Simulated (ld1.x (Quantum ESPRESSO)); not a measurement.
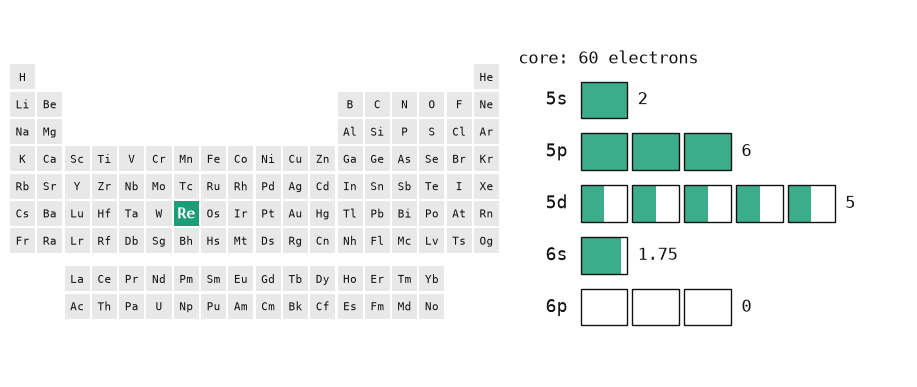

Fig. 1: Left, the place of rhenium in the periodic table; right, the valence shells of the reference configuration: a box for each of the 2l + 1 orbitals, shaded by the share of the shell that is filled, with the electron count at the right. The shells are those of the unaltered input.

Run report: Re, pseudopotential generation

System: rhenium (Re, Z = 75), core [Kr] 4d10 4f14, reference valence 5s2 5p6 5d5 6s1.75 6p0 (an ion of charge +0.25), valence charge 15. (This line and the method describe the unaltered input from which the odd one was made.)
Method: PAW potential, PBE, scalar-relativistic, made with ld1.x (Quantum ESPRESSO) 7.5.

Input file:
```
 &input
   title='Re', zed=75., rel=1, dft='PBE', iswitch=3,
   config='[Xe] 4f14 5d5 6s1.75 6p0',
   nld=3, rlderiv=3.10, eminld=-8.0, emaxld=5.0, deld=0.04
 /
 &inputp
   pseudotype=3, lpaw=.true., tm=.true., lloc=-1, rcloc=0.05,
   nlcc=.true., rcore=0.75,
   which_augfun='GAUSS', rmatch_augfun=0.95,
   file_pseudopw='Re.UPF', file_wfcaegen='ae.wfc', file_wfcncgen='nc.wfc', file_beta='beta', file_chi='chi', file_wfcusgen='us.wfc'
 /
6
5S  1  0   2.00   0.00  1.35  1.55  0.0
6S  2  0   1.75   0.00  1.35  1.55  0.0
5P  2  1   6.00   0.00  1.60  1.80  0.0
6P  3  1   0.00   0.00  1.60  1.80  0.0
5D  3  2   5.00   0.00  2.50  2.85  0.0
5D  3  2   0.00   0.40  2.50  2.85  0.0
 &test
   configts(1)='5s2 5p6 5d5 6s1.75 6p0'
 /
```

Command:
```bash
ld1.x < Re.in > Re.out
```

The program's output:
```
     Program LD1 v.7.5
     --------------------------- All-electron run ----------------------------

     Re
     scalar relativistic calculation

     atomic number is 75.00
     dft =PBE   lsd =0 sic =0 latt =0  beta=0.20 tr2=1.0E-14
     Exchange-correlation= PBE
                           (   1   4   3   4   0   0   0)
     mesh =1275 r(mesh) = 100.23444 a.u. xmin = -7.00 dx = 0.01250
     1 Ry =  13.60569312 eV, c = 137.03599908

     n l     nl                  e(Ry)          e(Ha)          e(eV)
     1 0     1S 1( 2.00)     -5267.6118     -2633.8059    -71669.5091
     2 0     2S 1( 2.00)      -913.4022      -456.7011    -12427.4694
     2 1     2P 1( 6.00)      -797.0323      -398.5162    -10844.1769
     3 0     3S 1( 2.00)      -211.5729      -105.7865     -2878.5965
     3 1     3P 1( 6.00)      -177.2655       -88.6327     -2411.8193
     4 0     4S 1( 2.00)       -44.2592       -22.1296      -602.1772
     4 1     4P 1( 6.00)       -33.0086       -16.5043      -449.1046
     3 2     3D 1(10.00)      -138.4053       -69.2026     -1883.0996
     5 0     5S 1( 2.00)        -6.4003        -3.2001       -87.0804
     5 1     5P 1( 6.00)        -3.5903        -1.7951       -48.8483
     4 2     4D 1(10.00)       -18.9007        -9.4503      -257.1567
     4 3     4F 1(14.00)        -3.2438        -1.6219       -44.1335
     5 2     5D 1( 5.00)        -0.5264        -0.2632        -7.1627
     6 0     6S 1( 1.75)        -0.5554        -0.2777        -7.5565
     6 1     6P 1( 0.00)        -0.1936        -0.0968        -2.6336

     final scf error:  3.3E-15 reached in  30 iterations

     Etot =  -33384.339970 Ry,  -16692.169985 Ha, -454217.084748 eV

     Ekin =   36900.357226 Ry,   18450.178613 Ha,  502054.936542 eV
     Encl =  -82638.212046 Ry,  -41319.106023 Ha,-1124350.153333 eV
     Eh   =   13014.175429 Ry,    6507.087714 Ha,  177066.877134 eV
     Exc  =    -660.660579 Ry,    -330.330289 Ha,   -8988.745090 eV

     normalization and overlap integrals

     s(1S/1S) =  1.000000  <r> =   0.0180  <r2> =    0.0004  r(max) =   0.0112
     s(2S/2S) =  1.000000  <r> =   0.0762  <r2> =    0.0069  r(max) =   0.0644
     s(2P/2P) =  1.000000  <r> =   0.0683  <r2> =    0.0057  r(max) =   0.0527
     s(3S/3S) =  1.000000  <r> =   0.1974  <r2> =    0.0446  r(max) =   0.1818
     s(3P/3P) =  1.000000  <r> =   0.1979  <r2> =    0.0454  r(max) =   0.1795
     s(4S/4S) =  1.000000  <r> =   0.4405  <r2> =    0.2190  r(max) =   0.4148
     s(4P/4P) =  1.000000  <r> =   0.4686  <r2> =    0.2497  r(max) =   0.4306
     s(3D/3D) =  1.000000  <r> =   0.1792  <r2> =    0.0376  r(max) =   0.1470
     s(5S/5S) =  1.000000  <r> =   1.0357  <r2> =    1.2050  r(max) =   0.9347
     s(5P/5P) =  1.000000  <r> =   1.2081  <r2> =    1.6547  r(max) =   1.0592
     s(4D/4D) =  1.000000  <r> =   0.5000  <r2> =    0.2895  r(max) =   0.4415
     s(4F/4F) =  1.000000  <r> =   0.5805  <r2> =    0.4193  r(max) =   0.4148
     s(5D/5D) =  1.000000  <r> =   1.9107  <r2> =    4.4189  r(max) =   1.4120
     s(6S/6S) =  1.000000  <r> =   3.0130  <r2> =   10.3482  r(max) =   2.5409
     s(6P/6P) =  1.000000  <r> =   4.3951  <r2> =   22.4396  r(max) =   3.5167

     ------------------------ End of All-electron run ------------------------

     --------------------- Generating PAW atomic setup --------------------

      Generating local potential from pseudized AE potential:
      Matching radius rcloc =   0.0500
     Message from routine find_qi:
     qmax not found

 %%%%%%%%%%%%%%%%%%%%%%%%%%%%%%%%%%%%%%%%%%%%%%%%%%%%%%%%%%%%%%%%%%%%%%%%%%%%%%
     Error in routine compute_potps (1):
     problems with find_qi
 %%%%%%%%%%%%%%%%%%%%%%%%%%%%%%%%%%%%%%%%%%%%%%%%%%%%%%%%%%%%%%%%%%%%%%%%%%%%%%

     stopping ...
```

Outcome:

- outcome: ended with an error
- hardware: 1 CPU thread, shared host
- wall time: 0.62 s

What went wrong:

One thing in this input was made wrong on purpose: rcloc set to 0.05 bohr. The generator stopped with the message “compute_potps: problems with find_qi”. In words: no Bessel wave vectors were found that match the logarithmic derivative at the chosen radius.
